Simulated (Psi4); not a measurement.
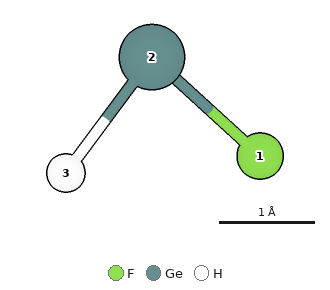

*The structure as given in the input (ball-and-stick view, seen at a tilt; atoms are numbered from 1 in the order of the input). Sticks mark near contacts.*

Bond lengths as drawn: F–Ge 1.76 Å and Ge–H 1.61 Å.

# Run report: GeHF, single-point calculation

GeHF, SMILES [F][GeH], computed with wB97X-D/cc-pVTZ, RKS (Psi4 1.11).

The geometry comes from this level: PBE0-D4/def2-TZVP.

The input (job.in)
```
memory 1600 mb

molecule {
  0 1
  F      0.672100     1.012600     0.469700
  Ge    -0.657900     0.195200    -0.335600
  H     -0.025200    -1.272700    -0.147400
  units angstrom
  symmetry c1
}

set basis cc-pVTZ
set scf_type df
set guess sapgau

result, w = energy('wb97x-d', return_wfn=True)
print_variables()
```

Machine: 1 thread of Intel Xeon (Sapphire Rapids), 64 GiB of memory available, shared host.

Launched with:
```bash
psi4 job.in job.out -n 1
```

The program's output
```
Psi4 1.11 release

   => Loading Basis Set <=

    Name: CC-PVTZ
    Role: ORBITAL
    Keyword: BASIS

   => WB97X-D: Empirical Dispersion <=

    Chai and Head-Gordon Dispersion Correction

        s6 =       1.000000

         ---------------------------------------------------------
                                   SCF
                              RKS Reference
                        1 Threads,   1525 MiB Core
         ---------------------------------------------------------

  ==> Geometry <==

    Molecular point group: c1
    Full point group: Cs

    Geometry (in Angstrom), charge = 0, multiplicity = 1:

       Center              X                  Y                   Z               Mass
    ------------   -----------------  -----------------  -----------------  -----------------
         F            1.231923120190     0.670657292439    -0.000000000000    18.998403162730
         GE          -0.321046098936    -0.150218736233     0.000000000000    73.921177761000
         H            0.324990584252    -1.624361044145    -0.000000000000     1.007825032230

  Running in c1 symmetry.

  Rotational constants: A =      6.59596  B =      0.35963  C =      0.34104 [cm^-1]
  Rotational constants: A = 197741.99294  B =  10781.45790  C =  10224.01539 [MHz]
  Nuclear repulsion =   99.212640357430828

  Charge       = 0
  Multiplicity = 1
  Electrons    = 42
  Nalpha       = 21
  Nbeta        = 21

  ==> Algorithm <==

  SCF Algorithm Type is DF.
  DIIS enabled.
  MOM disabled.
  Fractional occupation disabled.
  Guess Type is SAPGAU.
  Energy threshold   = 1.00e-06
  Density threshold  = 1.00e-06
  Integral threshold = 1.00e-12

  ==> Primary Basis <==

  Basis Set: CC-PVTZ
    Blend: CC-PVTZ
    Number of shells: 31
    Number of basis functions: 87
    Number of Cartesian functions: 99
    Spherical Harmonics?: true
    Max angular momentum: 3

  ==> DFT Potential <==

   => LibXC <=

    Version 7.1.2

   => Composite Functional: WB97X-D <=

    wB97X-D Hyb-GGA Exchange-Correlation Functional

    Deriv               =              1
    GGA                 =           TRUE
    Meta                =          FALSE

    Exchange Hybrid     =           TRUE
    MP2 Hybrid          =          FALSE

   => Exchange-Correlation Functionals <=

    1.0000   wB97X-D range-separated functional

   => Exact (HF) Exchange <=

    0.7780            HF,LR [omega = 0.2000]
    0.2220               HF

   => LibXC Density Thresholds  <==

    XC_HYB_GGA_XC_WB97X_D:  1.00E-14

   => Molecular Quadrature <=

    Radial Scheme          =       TREUTLER
    Pruning Scheme         =           NONE
    Nuclear Scheme         =       TREUTLER

    Blocking Scheme        =         OCTREE
    BS radius alpha        =              1
    Pruning alpha          =              1
    Radial Points          =             75
    Spherical Points       =            302
    Total Points           =          65453
    Total Blocks           =            554
    Max Points             =            256
    Max Functions          =             87
    Weights Tolerance      =       1.00E-15

   => Loading Basis Set <=

    Name: (CC-PVTZ AUX)
    Role: JKFIT
    Keyword: DF_BASIS_SCF

   => Loading Basis Set <=

    Name: SAP_HELFEM_LARGE
    Role: ORBITAL
    Keyword: SAPGAU_BASIS

  ==> Integral Setup <==

  DFHelper Memory: AOs need 0.056 GiB; user supplied 0.973 GiB.
  SCF_SUBTYPE=INCORE selected. In-core MEM_DF algorithm will be used.
  Using in-core AOs.

  ==> MemDFJK: Density-Fitted J/K Matrices <==

    J tasked:                   Yes
    K tasked:                   Yes
    wK tasked:                  Yes
    Omega:                2.000E-01
    Memory [MiB]:               995
    Algorithm:                 Core
    Schwarz Cutoff:           1E-12
    Mask sparsity (%):       0.0000
    Fitting Condition:        1E-10

   => Auxiliary Basis Set <=

  Basis Set: (CC-PVTZ AUX)
    Blend: CC-PVTZ-JKFIT
    Number of shells: 86
    Number of basis functions: 316
    Number of Cartesian functions: 400
    Spherical Harmonics?: true
    Max angular momentum: 4

  Cached 100.0% of DFT collocation blocks in 0.145 [GiB].

  Minimum eigenvalue in the overlap matrix is 4.4358718196E-03.
  Reciprocal condition number of the overlap matrix is 1.0902925590E-03.
    Using symmetric orthogonalization.

  ==> Pre-Iterations <==

   -------------------------------------------------------
    Irrep   Nso     Nmo     Nalpha   Nbeta   Ndocc  Nsocc
   -------------------------------------------------------
     A         87      87      21      21      21       0
   -------------------------------------------------------
    Total      87      87      21      21      21       0
   -------------------------------------------------------

  ==> Iterations <==

                           Total Energy        Delta E     RMS |[F,P]|

   @DF-RKS iter   1: -2177.39570072849074   -2.17740e+03   8.53103e-03 DIIS/ADIIS
   @DF-RKS iter   2: -2177.30054985855122    9.51509e-02   1.08390e-02 DIIS/ADIIS
   @DF-RKS iter   3: -2177.55697502120711   -2.56425e-01   1.65610e-03 DIIS/ADIIS
   @DF-RKS iter   4: -2177.56279988593633   -5.82486e-03   2.87502e-04 DIIS/ADIIS
   @DF-RKS iter   5: -2177.56297691966301   -1.77034e-04   9.26730e-05 DIIS
   @DF-RKS iter   6: -2177.56300113672660   -2.42171e-05   2.14471e-05 DIIS
   @DF-RKS iter   7: -2177.56300476529668   -3.62857e-06   4.89686e-06 DIIS
   @DF-RKS iter   8: -2177.56300522044967   -4.55153e-07   1.15777e-06 DIIS
   @DF-RKS iter   9: -2177.56300524431981   -2.38701e-08   3.14521e-07 DIIS
  Energy and wave function converged.

  ==> Post-Iterations <==

   Electrons on quadrature grid:
      Ntotal   =   42.0000133495 ; deviation = 1.335e-05

    Orbital Energies [Eh]
    ---------------------

    Doubly Occupied:

       1A   -399.039498     2A    -49.987678     3A    -44.487073
       4A    -44.484512     5A    -44.483059     6A    -24.775211
       7A     -6.367611     8A     -4.536937     9A     -4.529275
      10A     -4.523245    11A     -1.356699    12A     -1.346758
      13A     -1.341398    14A     -1.341262    15A     -1.335073
      16A     -1.234703    17A     -0.625943    18A     -0.503212
      19A     -0.494750    20A     -0.473107    21A     -0.332395

    Virtual:

      22A     -0.040080    23A      0.058757    24A      0.120204
      25A      0.209412    26A      0.245669    27A      0.253638
      28A      0.287386    29A      0.310423    30A      0.339126
      31A      0.350346    32A      0.379676    33A      0.428413
      34A      0.542754    35A      0.804059    36A      0.806116
      37A      0.890419    38A      0.946390    39A      0.965006
      40A      1.048182    41A      1.065817    42A      1.101340
      43A      1.106005    44A      1.187135    45A      1.193385
      46A      1.211135    47A      1.225994    48A      1.230943
      49A      1.280686    50A      1.303811    51A      1.383222
      52A      1.463454    53A      1.494316    54A      1.525006
      55A      1.627991    56A      1.878441    57A      2.121846
      58A      2.136961    59A      2.209364    60A      2.455351
      61A      2.468226    62A      2.820015    63A      3.135968
      64A      3.347820    65A      3.382465    66A      3.549183
      67A      3.583404    68A      3.897445    69A      3.958366
      70A      4.013662    71A      4.633437    72A      4.737915
      73A      4.765616    74A      5.005041    75A      6.982369
      76A      6.985798    77A      6.985900    78A      6.987833
      79A      7.006678    80A      7.020394    81A      7.034108
      82A      8.393751    83A      8.407576    84A      8.588688
      85A      8.623845    86A      8.731454    87A     11.133040

    Final Occupation by Irrep:
              A
    DOCC [    21 ]
    NA   [    21 ]
    NB   [    21 ]

  @DF-RKS Final Energy: -2177.56300524431981

   => Energetics <=

    Nuclear Repulsion Energy =             99.2126403574308284
    One-Electron Energy =               -3232.4539792657628823
    Two-Electron Energy =                1022.4853095733956252
    DFT Exchange-Correlation Energy =     -66.8067942469175762
    Empirical Dispersion Energy =          -0.0001816624661205
    VV10 Nonlocal Energy =                  0.0000000000000000
    Total Energy =                      -2177.5630052443202658

Computation Completed

Properties will be evaluated at   0.000000,   0.000000,   0.000000 [a0]

Properties computed using the SCF density matrix

 Multipole Moments:

 ------------------------------------------------------------------------------------
     Multipole            Electronic (a.u.)      Nuclear  (a.u.)        Total (a.u.)
 ------------------------------------------------------------------------------------

 L = 1.  Multiply by 2.5417464519 to convert [e a0] to [Debye]
 Dipole X            :         -2.8143150            2.1520645           -0.6622505
 Dipole Y            :          0.4407141           -0.7472827           -0.3065686
 Dipole Z            :          0.0000000           -0.0000000            0.0000000
 Magnitude           :                                                    0.7297671

 ------------------------------------------------------------------------------------

	total time  =          5 seconds =       0.08 minutes

  Variable Map:
  ----------------------------------------------------------------------------
  "CURRENT ENERGY"                       =>   -2177.563005244320
  "CURRENT REFERENCE ENERGY"             =>   -2177.563005244320
  "DD SOLVATION ENERGY"                  =>       0.000000000000
  "DFT FUNCTIONAL TOTAL ENERGY"          =>   -2177.562823581854
  "DFT TOTAL ENERGY"                     =>   -2177.563005244320
  "DFT VV10 ENERGY"                      =>       0.000000000000
  "DFT XC ENERGY"                        =>     -66.806794246918
  "DISPERSION CORRECTION ENERGY"         =>      -0.000181662466
  "GRID ELECTRONS ALPHA"                 =>      21.000006674769
  "GRID ELECTRONS BETA"                  =>      21.000006674769
  "GRID ELECTRONS TOTAL"                 =>      42.000013349538
  "NUCLEAR REPULSION ENERGY"             =>      99.212640357431
  "ONE-ELECTRON ENERGY"                  =>   -3232.453979265763
  "PCM POLARIZATION ENERGY"              =>       0.000000000000
  "PE ENERGY"                            =>       0.000000000000
  "SCF ITERATION ENERGY"                 =>   -2177.563005244320
  "SCF ITERATIONS"                       =>       9.000000000000
  "SCF TOTAL ENERGY"                     =>   -2177.563005244320
  "TWO-ELECTRON ENERGY"                  =>    1022.485309573396
  "WB97X-D DISPERSION CORRECTION ENERGY" =>      -0.000181662466
  "XC GRID RADIAL POINTS"                =>      75.000000000000
  "XC GRID SPHERICAL POINTS"             =>     302.000000000000
  "XC GRID TOTAL POINTS"                 =>   65453.000000000000

  Array Variable Map:
  ----------------------------------------------------------------------------
  "CURRENT DIPOLE"                       =>      -0.662250468343 ... 0.000000000000 1 by 3
  "SCF DIPOLE"                           =>      -0.662250468343 ... 0.000000000000 1 by 3
  "SCF TOTAL ENERGIES"                   =>   -2177.395700728491 ... -2177.563005244320 1 by 9

    Psi4 run time: 0:00:05.30
```

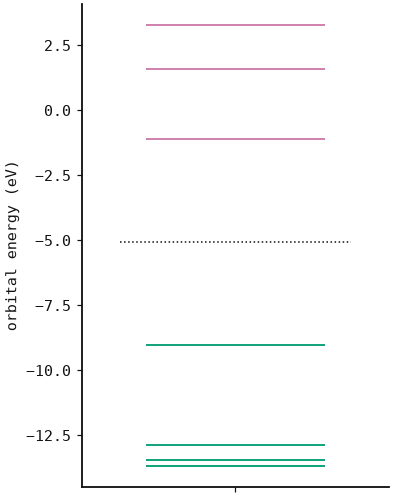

*Orbital energies near the frontier; the dotted line parts filled from empty levels, and levels within 0.02 eV of each other stand side by side.*

Highest filled −9.04 eV, lowest empty −1.09 eV, 7.95 eV apart.

Results in brief

```json
{"quantity": "outcome", "value": "converged"}
{"quantity": "total energy", "value": "−2177.563005 hartree"}
{"quantity": "dispersion energy", "value": "−0.000182 hartree"}
{"quantity": "basis functions", "value": "87"}
{"quantity": "HOMO", "value": "−9.04 eV"}
{"quantity": "LUMO", "value": "−1.09 eV"}
{"quantity": "dipole moment", "value": "1.85 D"}
{"quantity": "wall time", "value": "6.6 s"}
{"quantity": "peak memory", "value": "0.67 GiB"}
```
